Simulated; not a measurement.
## CoC: single-point calculation

The run: single-point calculation of CoC (Fm-3m, 2 atoms in the cell). Method and program: DFT, PBEsol, PAW with the program's default frozen-core files, scalar-relativistic, spin-polarised.

It belongs to a series of runs on one base structure; here: volume scaled by 0.982, to set the pressure. Figures and captions count atoms from 1; the log counts them from 0 in places.

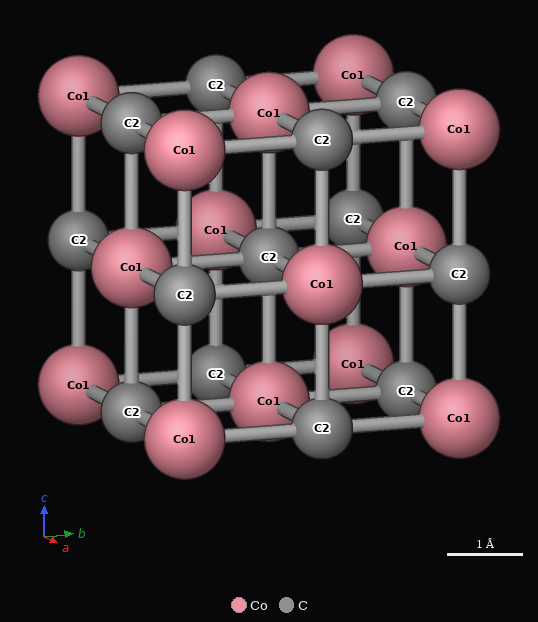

*The input geometry (ball-and-stick view of the cell 4 times as large as that of the calculation, set on its symmetry axes, seen slightly off an axis; atoms are numbered from 1 in the order of the input).*

Near neighbours in the crystal (not all of them lie inside the picture): Co has 6 C at 1.97 Å; C has 6 Co at 1.97 Å.

**Input**
```yaml
crystal:
  lattice:
    - [0.0, 1.9678756358, 1.9678756358]
    - [1.9678756358, 0.0, 1.9678756358]
    - [1.9678756358, 1.9678756358, 0.0]
  atoms:
    - { symbol: Co, position: [0.0, 0.0, 0.0], spin: 1.7 }
    - { symbol: C, position: [0.5, 0.5, 0.5] }
magnetization:
  spin_polarized: true
kpoints:
  mp_grid: { grid: [15, 15, 15] }
scf:
  occupations: { method: fermi_dirac, width: 0.05 }
hamiltonian:
  xc: pbesol
  pseudopotentials: { kind: paw }
output:
  forces: true
  stress: true
  eigenvalues: true
```

Run on 2 threads of Intel Xeon (Sapphire Rapids), 32 GiB of memory available, shared host.

Launched with:
```bash
dft run input.yaml --threads 2 --pin off --max-ram 7168MiB --backend cpu --events-out ev --progress --plain --runs-dir out
```

**The program's output**
```
Engine: dft, x86_64-unknown-linux-gnu
Pseudopotentials: kind: paw
Pseudopotential: Co, paw, valence charge 17, recommended cutoff 420 eV (normal), Co.paw
Pseudopotential: C, paw, valence charge 4, recommended cutoff 420 eV (normal), C.paw
Functional definition: PBEsol
  exchange = pbesol_x
  correlation = pbesol_c
Crystal: 2 atoms, lattice volume = 15.241 Å³
Basis set: ecut = 420 eV, 307 PW (Γ), exchange–correlation on 40×40×40 points (8 copies of the dense FFT grid, shifted against one another)
Bands: 16, of which v1, the nominal top of the filled ones, is band 11 counted from 1 (10 counted from 0)
Symmetry: 48 space group operations
Space group: Fm-3m (ITA 225), of the structure as read, at distance tolerance 2.5e-5 Å
Magnetic group: BNS 225.116 (UNI 1618), of the structure as read, at distance tolerance 2.5e-5 Å
k-points: 120 of 3375
Non-local potential: Co, projectors of the file, l = 0: 3, l = 1: 2, l = 2: 3, l = 3: 1
Non-local potential: C, projectors of the file, l = 0: 2, l = 1: 2, l = 2: 1
PAW form: soft (Blöchl's): semilocal exchange-correlation on the pseudo side does not see the compensation charge
PAW frozen core: Co, regenerated for the run's functional, and the local potential with it (the file was generated under x = pbe(κ = 0.804, μ = 0.2195149727645171), c = pbe(β = 0.06672455060314922))
PAW frozen core: C, regenerated for the run's functional, and the local potential with it (the file was generated under x = pbe(κ = 0.804, μ = 0.2195149727645171), c = pbe(β = 0.06672455060314922))
PAW one-centre angular grid: Co, 590 points (default); XC on 64 Gauss nodes
PAW one-centre angular grid: C, 110 points (default); XC on 64 Gauss nodes
Initial density: superposition of atomic densities (chi_scale 0.1, normalization cell)
Starting moments: Σ|m| = 1.7 μB on 1 of 2 sites
Initial wavefunctions: pseudopotential atomic-orbital guess
Functional: x = pbesol(κ = 0.804, μ = 0.12345679012345678), c = pbesol(β = 0.046)
SCF iter   1: F=—  HF=-5339.597997 eV  |F-HF|=—  |Δ(HF+E_count)|=         —  Δρ=1.93e-1 (↑1.93e-1 ↓1.05e-1)  dr2=9.97e0  dr2_m=3.36e-1  M=1.247 μB ∫|m|=1.254 μB  β_m=0.30  ethr=3.10e-3  ⟨swp⟩=4.4  Hψ=16440  notcnv=0
Mixer restart at iter 1: flushing history
preconditioner: auto → none  [metal: Δε(μ)=0.014 eV  Ē_g=13.427 eV  σ=0.050 eV  W_gap=0.07  n_scr=8 (ndim 8)  ℏωp=34.3 eV  f_vac=0.000  D(μ)=1.63/eV (n_scr^D=14)  sad-step TF]
SCF iter   2: F=—  HF=-5336.606134 eV  |F-HF|=—  |Δ(HF+E_count)|=    2.99e0  Δρ=9.12e-2 (↑9.12e-2 ↓7.21e-2)  dr2=4.80e-1  dr2_m=8.04e-1  M=0.863 μB ∫|m|=0.872 μB  β_m=0.35  ethr=3.10e-3  ⟨swp⟩=2.8  Hψ=9956  notcnv=0  defer=108
SCF iter   3: F=—  HF=-5336.942785 eV  |F-HF|=—  |Δ(HF+E_count)|=   3.37e-1  Δρ=1.01e-1 (↑5.94e-2 ↓1.01e-1)  dr2=1.60e-1  dr2_m=8.63e-1  M=0.602 μB ∫|m|=0.610 μB  β_m=0.50  ethr=2.29e-3  ⟨swp⟩=2.0  Hψ=6805  notcnv=0  defer=114
SCF iter   4: F=—  HF=-5337.926513 eV  |F-HF|=—  |Δ(HF+E_count)|=   9.84e-1  Δρ=9.02e-2 (↑1.95e-2 ↓9.02e-2)  dr2=4.83e-1  dr2_m=3.60e-1  M=0.405 μB ∫|m|=0.410 μB  β_m=0.70  ethr=7.62e-4  ⟨swp⟩=2.3  Hψ=6594  notcnv=0  defer=114
SCF iter   5: F=—  HF=-5338.293354 eV  |F-HF|=—  |Δ(HF+E_count)|=   3.67e-1  Δρ=2.09e-2 (↑2.09e-2 ↓1.89e-2)  dr2=1.64e-1  dr2_m=3.47e-4  M=0.243 μB ∫|m|=0.245 μB  β_m=0.61  ethr=7.62e-4  ⟨swp⟩=3.0  Hψ=9393  notcnv=0  defer=123
SCF iter   6: F=—  HF=-5338.272778 eV  |F-HF|=—  |Δ(HF+E_count)|=   2.06e-2  Δρ=1.69e-2 (↑1.37e-2 ↓1.69e-2)  dr2=9.89e-2  dr2_m=3.81e-4  M=0.182 μB ∫|m|=0.183 μB  β_m=0.80  ethr=7.62e-4  ⟨swp⟩=1.0  Hψ=5677  notcnv=0  defer=120
SCF iter   7: F=—  HF=-5338.264859 eV  |F-HF|=—  |Δ(HF+E_count)|=   7.92e-3  Δρ=5.33e-3 (↑3.13e-3 ↓5.33e-3)  dr2=8.25e-3  dr2_m=1.74e-4  M=0.115 μB ∫|m|=0.116 μB  β_m=0.90  ethr=4.71e-4  ⟨swp⟩=2.0  Hψ=4965  notcnv=0  defer=134
SCF iter   8: F=—  HF=-5338.265266 eV  |F-HF|=—  |Δ(HF+E_count)|=   4.07e-4  Δρ=1.26e-3 (↑3.87e-4 ↓1.26e-3)  dr2=3.11e-4  dr2_m=2.73e-5  M=0.103 μB ∫|m|=0.103 μB  β_m=0.95  ethr=3.93e-5  ⟨swp⟩=2.1  Hψ=4924  notcnv=0  defer=134
SCF iter   9: F=—  HF=-5338.265274 eV  |F-HF|=—  |Δ(HF+E_count)|=   8.07e-6  Δρ=3.11e-4 (↑3.11e-4 ↓4.98e-5)  dr2=1.30e-5  dr2_m=2.82e-6  M=0.102 μB ∫|m|=0.103 μB  β_m=0.98  ethr=1.48e-6  ⟨swp⟩=2.4  Hψ=5626  notcnv=0  defer=133
SCF iter  10: F=—  HF=-5338.265274 eV  |F-HF|=—  |Δ(HF+E_count)|=   7.01e-7  Δρ=1.46e-4 (↑1.46e-4 ↓8.70e-5)  dr2=4.02e-7  dr2_m=1.88e-6  M=0.105 μB ∫|m|=0.106 μB  β_m=0.99  ethr=6.19e-8  ⟨swp⟩=1.6  Hψ=4364  notcnv=0  defer=133
SCF iter  11: F=—  HF=-5338.265275 eV  |F-HF|=—  |Δ(HF+E_count)|=   1.85e-7  Δρ=6.62e-5 (↑6.62e-5 ↓5.46e-5)  dr2=1.70e-6  dr2_m=3.75e-8  M=0.108 μB ∫|m|=0.109 μB  β_m=0.94  ethr=1.91e-9  ⟨swp⟩=2.1  Hψ=5916  notcnv=0  defer=133
SCF iter  12: F=—  HF=-5338.265275 eV  |F-HF|=—  |Δ(HF+E_count)|=   2.64e-8  Δρ=4.20e-5 (↑4.20e-5 ↓2.99e-5)  dr2=1.37e-8  dr2_m=1.79e-7  M=0.109 μB ∫|m|=0.110 μB  β_m=0.97  ethr=1.91e-9  ⟨swp⟩=2.1  Hψ=5236  notcnv=0  defer=133
SCF iter  13: F=—  HF=-5338.265275 eV  |F-HF|=—  |Δ(HF+E_count)|=   2.88e-8  Δρ=2.55e-6 (↑1.14e-6 ↓2.55e-6)  dr2=2.28e-10  dr2_m=4.34e-10  M=0.111 μB ∫|m|=0.112 μB  β_m=0.94  ethr=6.52e-11  ⟨swp⟩=2.4  Hψ=6622  notcnv=0  defer=133
SCF iter  14: F=-5338.265275 eV  HF=-5338.265275 eV  |F-HF|=3.04e-10  |Δ(HF+E_count)|=  1.35e-10  Δρ=1.21e-6 (↑1.21e-6 ↓6.64e-7)  dr2=3.72e-10  dr2_m=1.25e-11  M=0.112 μB ∫|m|=0.112 μB  ethr=1.08e-12  ⟨swp⟩=3.5  Hψ=13451  notcnv=0
SCF 1 converged in 14 iterations: F = -5338.265275 eV  dr2 = 3.72e-10
  greatest PAW one-centre occupation: 1.001 electrons in one spin orbital (limit 2), on the Co atom at site 0 (counted from 0), in its partial waves of l = 1
```

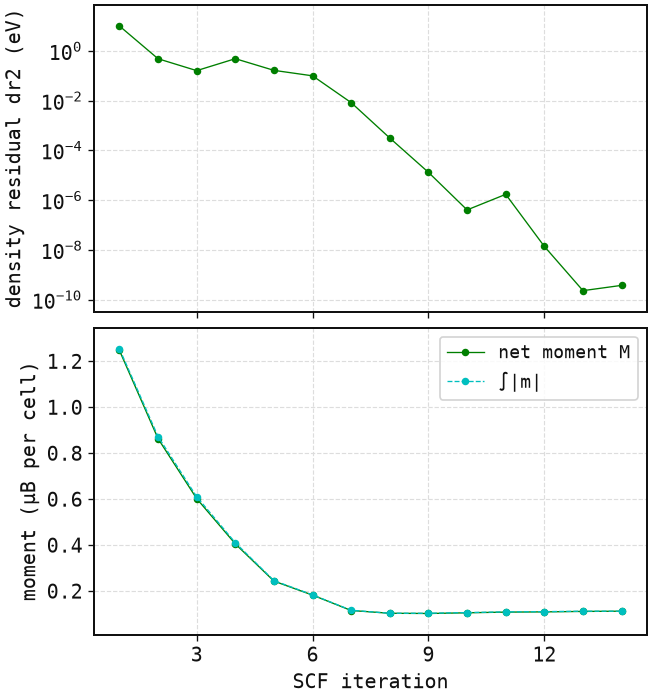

*Convergence of the self-consistent field: density residual dr2 and magnetic moment against the SCF iteration.*

The residual falls unevenly and jumps up by a factor of two or more 2 times on the way down. The net moment goes from 1.2 to 0.1 μB per cell.

```
SCF converged after 14 iterations
Magnetization: 0.1115 μB (10.5558 up, 10.4442 down)
Absolute magnetization: 0.1123 μB (∫|ρ↑−ρ↓|, with the PAW one-centre terms)
Spin contamination: 0.0001 ħ² per cell (⟨S²⟩ above its minimum at these occupations)
Per-site moments (μB) at R_I (Å): [(0.08990585318781799, 0.8117486997675), (0.01214489602851525, 0.8117486997675)]
Free energy (F): -5338.265275 eV
Harris-Foulkes:  -5338.265275 eV  (|F-HF|=3.04e-10)
Internal energy: -5338.247658 eV  (E = F + TS)
E sigma→0 (E₀):  -5338.256466 eV
Entropy (-TS):   -0.017617 eV (-8.808 meV/atom)
Fermi energy:    18.940257 eV
--- Per-component energies (eV) ---
  E_band       = -209.791177
  E_kinetic    = 544.573380
  E_local      = -3027.444726  (includes V_loc(G=0)·N_el)
  E_nonlocal   = 483.632205
  E_hartree    = 1273.799964
  E_xc         = -206.606671
  E_vxc        = -265.447488  (∫ρ·V_xc dr)
  E_paw        = -1577.180426  (= ΣΔE_a)
  E_vpaw       = -492.705782  (= ΣTr[D̂ρ^β])
  E_aug_tail   = 0.000071  (compensation charges beyond the density's cutoff)
  E_ewald      = -2829.230975
  E_core_change = 0.209520  (= ΣΔE_core)
  E_smearing   = -0.017617  (= −TS)
  E_closure    = -0.000000  (closes the sum)
  Σ components = -5338.265275   (vs F -5338.265275, Δ=0.00e0)
--- Forces (eV/Å), atoms counted from 1 ---
  atom   1  Co    -0.00000000     0.00000000     0.00000000
  atom   2  C      0.00000000     0.00000000    -0.00000000
  max |Σ_I F_I| component: 1.51e-30 eV/Å
--- Stress (GPa, compression-positive) ---
        6.492720      -0.000000       0.000000
       -0.000000       6.492720       0.000000
       -0.000000       0.000000       6.492720
  P = ⅓ Tr σ = 6.4927 GPa (64.927 kbar)
--- Band table (eV; the first three rows and the last of 240) ---
  k-point 0 ↑: bands = ["-76.4711", "-39.8658", "-39.8658", "-39.8658", "2.8037", "16.1348", "16.1348", "16.1348", "16.6114", "16.6114", "20.0783", "20.0783", "20.0783", "32.0108", "35.8889", "38.4182"]
  k-point 1 ↑: bands = ["-76.4705", "-39.8709", "-39.8665", "-39.8665", "2.9187", "15.9734", "16.1093", "16.1093", "16.4376", "16.4376", "19.9509", "20.3751", "20.3751", "32.1678", "35.2199", "38.3788"]
  k-point 2 ↑: bands = ["-76.4688", "-39.8852", "-39.8682", "-39.8682", "3.2595", "15.4793", "15.6889", "15.6889", "16.4431", "16.4431", "19.6506", "21.0708", "21.0708", "32.3933", "34.2454", "38.0980"]
  k-point 119 ↓: bands = ["-76.3443", "-39.8381", "-39.8331", "-39.8017", "7.7073", "12.7806", "12.8096", "13.8124", "18.0046", "18.2163", "18.4582", "20.0959", "20.2346", "32.2990", "33.3689", "33.8348"]
```

**Results in brief**

| quantity | value |
| --- | --- |
| outcome | converged |
| space group (tolerance 0.01 Å) | Fm-3m (225) |
| electrons treated | 21 |
| free energy | −5338.2653 eV |
| Fermi energy | 18.940 eV |
| net moment of the cell | 0.11 μB |
| integrated absolute moment | 0.11 μB |
| pressure | 6.49 GPa |
| largest force (length of the vector) | under 0.001 eV/Å |
| wall time | 2.9 s (CPU time 5.1 s) |
| peak memory | 0.39 GiB |

The cell is under a pressure of 6.5 GPa at this level, so it is not at its equilibrium volume.
